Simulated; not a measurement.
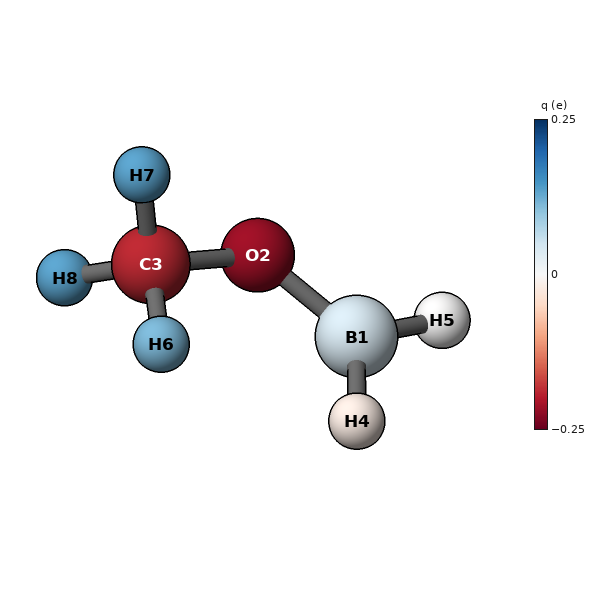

Atoms are coloured by their Mulliken charges. Computed geometry: PBE0-D4/def2-TZVP optimisation. Method: RKS PBE0-D4/def2-TZVP.

Which atom carries the highest charge (most positive or least negative)?

Answer. H7, H8 (0.13 e).

And the lowest?

Answer. O2 (−0.21 e).

List the Mulliken charges.

| atom | value (e) |
| --- | --- |
| B1 | 0.04 |
| O2 | −0.21 |
| C3 | −0.19 |
| H4 | −0.02 |
| H5 | 0.00 |
| H6 | 0.11 |
| H7 | 0.13 |
| H8 | 0.13 |

Mulliken values depend strongly on the basis set and can even reverse the polarity of a bond.

Time and hardware: the PBE0-D4/def2-TZVP vibrational analysis behind this (8 atoms in its input) needed 27 s of wall time on 4 threads of Arm Neoverse V1. The host was shared, so the time is rough. The program was a development build.
